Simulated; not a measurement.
# ReB: single-point calculation

- system: ReB (I4/mmm, 2 atoms in the cell)
- method: DFT PBE, scalar-relativistic, plane waves, PAW, no spin polarisation

The structure was made by swapping elements on the sites of another compound; it need not be a known phase. It belongs to a series of runs on one base structure; here: CoO type (I4/mmm, No. 139).

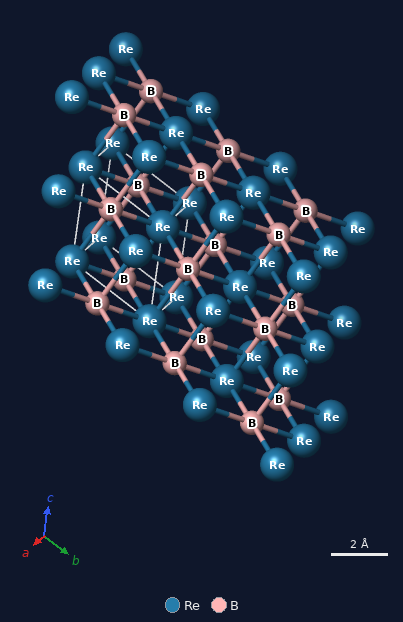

Figure 1. The input geometry (ball-and-stick view of the cell of the calculation, repeated 2 × 3 × 2, seen slightly off an axis). Near neighbours in the crystal (not all of them lie inside the picture): Re has 6 B at 2.47 to 2.50 Å; B has 6 Re at 2.47 to 2.50 Å.

### The input
```yaml
crystal:
  lattice:
    - [-1.7660939716, 1.7660939716, 2.4679052153]
    - [1.7660939716, -1.7660939716, 2.4679052153]
    - [1.7660939716, 1.7660939716, -2.4679052153]
  atoms:
    - { symbol: Re, position: [0.0, 0.0, 0.0] }
    - { symbol: B, position: [0.5, 0.5, 0.0] }
basis:
  ecutwfc: 420
kpoints:
  mp_grid: { grid: [8, 8, 8] }
hamiltonian:
  xc: pbe
scf:
  occupations: { method: gaussian, width: 0.1 }
  lower_state_search: "off"
output:
  forces: true
  stress: true
  eigenvalues: true
```

Launched with:
```bash
dft run input.yaml --threads 1 --pin off --max-ram 2560MiB --backend cpu --events-out ev --progress --plain --runs-dir out
```

### Log
```
Engine: dft, x86_64-unknown-linux-gnu
Pseudopotentials: kind: paw
Pseudopotential: Re, paw, valence charge 15, recommended cutoff 420 eV (normal), Re.paw
Pseudopotential: B, paw, valence charge 3, recommended cutoff 420 eV (normal), B.paw
Functional definition: PBE
  parameter kappa = 0.804
  parameter beta = 0.06672455060314922
  exchange = pbe_x(kappa = kappa, mu = beta*pi^2/3)
  correlation = pbe_c(beta = beta)
Crystal: 2 atoms, lattice volume = 30.790 Å³
Basis set: ecut = 420 eV, 609 PW (Γ), exchange–correlation on 48×48×48 points (8 copies of the dense FFT grid, shifted against one another)
Bands: 13, of which v1, the nominal top of the filled ones, is band 9 counted from 1 (8 counted from 0)
Symmetry: 16 space group operations
Space group: I4/mmm (ITA 139), of the structure as read, at distance tolerance 3.1e-5 Å
k-points: 59 of 512
Non-local potential: Re, projectors of the file, l = 0: 3, l = 1: 2, l = 2: 2, l = 3: 1
Non-local potential: B, projectors of the file, l = 0: 2, l = 1: 2, l = 2: 1
PAW form: soft (Blöchl's): semilocal exchange-correlation on the pseudo side does not see the compensation charge
PAW one-centre angular grid: Re, 590 points (default); XC on 64 Gauss nodes
PAW one-centre angular grid: B, 110 points (default); XC on 64 Gauss nodes
Initial density: superposition of atomic densities (neutral atoms: chi_scale 0, normalization atom), corrected by the library's trained network
Initial wavefunctions: pseudopotential atomic-orbital guess
Functional: x = pbe(κ = 0.804, μ = 0.2195149727645171), c = pbe(β = 0.06672455060314922)
SCF iter   1: F=—  HF=-11021.511246 eV  |F-HF|=—  |Δ(HF+E_count)|=         —  Δρ=9.76e-3  dr2=4.31e-2  ethr=1.77e-3  ⟨swp⟩=4.6  Hψ=3650  notcnv=0
preconditioner: auto → none  [metal: Δε(μ)=0.015 eV  Ē_g=6.185 eV  σ=0.100 eV  W_gap=0.08  n_scr=8 (ndim 8)  ℏωp=21.2 eV  f_vac=0.000  D(μ)=4.87/eV (n_scr^D=64)  sad-step TF]
SCF iter   2: F=—  HF=-11021.508335 eV  |F-HF|=—  |Δ(HF+E_count)|=   2.91e-3  Δρ=6.81e-3  dr2=2.33e-2  ethr=2.40e-4  ⟨swp⟩=1.0  Hψ=1239  notcnv=0
SCF iter   3: F=—  HF=-11021.504203 eV  |F-HF|=—  |Δ(HF+E_count)|=   4.13e-3  Δρ=1.02e-3  dr2=3.94e-4  ethr=1.29e-4  ⟨swp⟩=1.7  Hψ=954  notcnv=0
SCF iter   4: F=—  HF=-11021.504184 eV  |F-HF|=—  |Δ(HF+E_count)|=   1.90e-5  Δρ=1.99e-4  dr2=6.05e-6  ethr=2.19e-6  ⟨swp⟩=2.3  Hψ=1038  notcnv=0
SCF iter   5: F=—  HF=-11021.504192 eV  |F-HF|=—  |Δ(HF+E_count)|=   7.84e-6  Δρ=1.51e-5  dr2=4.46e-8  ethr=3.36e-8  ⟨swp⟩=2.5  Hψ=1262  notcnv=0
SCF iter   6: F=-11021.504192 eV  HF=-11021.504192 eV  |F-HF|=1.85e-9  |Δ(HF+E_count)|=   1.74e-8  Δρ=3.84e-6  dr2=3.88e-9  ethr=2.48e-10  ⟨swp⟩=2.3  Hψ=2741  notcnv=0
SCF 1 converged in 6 iterations: F = -11021.504192 eV  dr2 = 3.88e-9
  greatest PAW one-centre occupation: 0.999 electrons in one spin orbital (limit 2), on the Re atom at site 0 (counted from 0), in its partial waves of l = 0
```

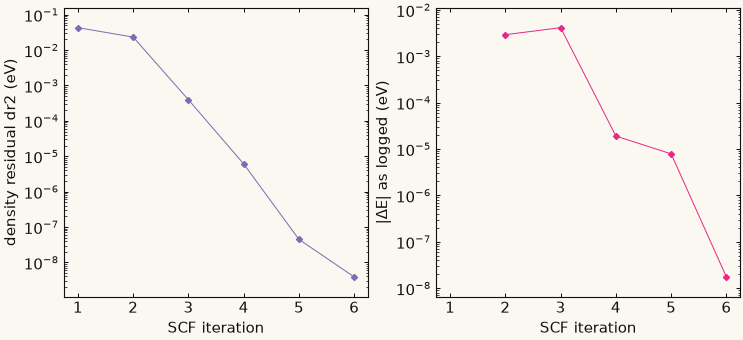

Figure 2. Convergence of the self-consistent field: density residual dr2 and size of the energy change against the SCF iteration. The residual falls at every step.

```
SCF converged after 6 iterations
Free energy (F): -11021.504192 eV
Harris-Foulkes:  -11021.504192 eV  (|F-HF|=1.85e-9)
Internal energy: -11021.480204 eV  (E = F + TS)
E sigma→0 (E₀):  -11021.492198 eV
Entropy (-TS):   -0.023988 eV (-11.994 meV/atom)
Fermi energy:    13.096853 eV
--- Per-component energies (eV) ---
  E_band       = -215.738259
  E_kinetic    = 567.453925
  E_local      = -1215.517052  (includes V_loc(G=0)·N_el)
  E_nonlocal   = 62.718433
  E_hartree    = 422.528341
  E_xc         = -427.180496
  E_vxc        = -330.659478  (∫ρ·V_xc dr)
  E_paw        = -8737.071118  (= ΣΔE_a)
  E_vpaw       = -144.792423  (= ΣTr[D̂ρ^β])
  E_aug_tail   = -0.000077  (compensation charges beyond the density's cutoff)
  E_ewald      = -1694.412160
  E_smearing   = -0.023988  (= −TS)
  E_closure    = 0.000000  (closes the sum)
  Σ components = -11021.504192   (vs F -11021.504192, Δ=0.00e0)
--- Forces (eV/Å), atoms counted from 1 ---
  atom   1  Re    -0.00000000     0.00000000     0.00000000
  atom   2  B      0.00000000    -0.00000000     0.00000000
  max |Σ_I F_I| component: 1.80e-31 eV/Å
--- Stress (GPa, compression-positive) ---
      -51.418595       0.000000       0.000000
        0.000000     -51.418595      -0.000000
        0.000000      -0.000000     -52.095261
  P = ⅓ Tr σ = -51.6442 GPa (-516.442 kbar)
--- Band table (eV; the first three rows and the last of 59) ---
  k-point 0: bands = ["-67.4986", "-29.2565", "-29.2553", "-29.2553", "2.8265", "11.4047", "11.4047", "11.4913", "12.1376", "12.1954", "15.2680", "15.2795", "15.2795"]
  k-point 1: bands = ["-67.4980", "-29.2669", "-29.2613", "-29.2598", "3.2274", "10.9066", "11.1377", "11.4346", "11.5040", "12.2943", "15.5000", "15.5247", "16.4011"]
  k-point 2: bands = ["-67.4966", "-29.2949", "-29.2732", "-29.2706", "4.2693", "9.4317", "10.5651", "11.6975", "11.7364", "12.5822", "15.6204", "15.6492", "17.7057"]
  k-point 58: bands = ["-67.4944", "-29.3365", "-29.2895", "-29.2895", "5.5052", "9.8865", "10.0442", "13.0450", "13.2533", "13.2533", "13.8050", "13.8050", "15.5814"]
```

### Key numbers

- outcome: converged
- space group (tolerance 0.01 Å): I4/mmm (139)
- electrons treated: 18
- free energy: −11021.5042 eV
- Fermi energy: 13.097 eV
- gap on the k-point mesh: none (metallic)
- pressure: −51.64 GPa
- largest force (length of the vector): under 0.001 eV/Å
- hardware: 1 thread of Intel Xeon (Granite Rapids), 192 GiB of memory available, shared host
- wall time: 0.76 s
- peak memory: 0.35 GiB

### Remarks

Spin–orbit coupling is left out, which matters for Re. The cell is under a tension of 52 GPa at this level, so it is not at its equilibrium volume.
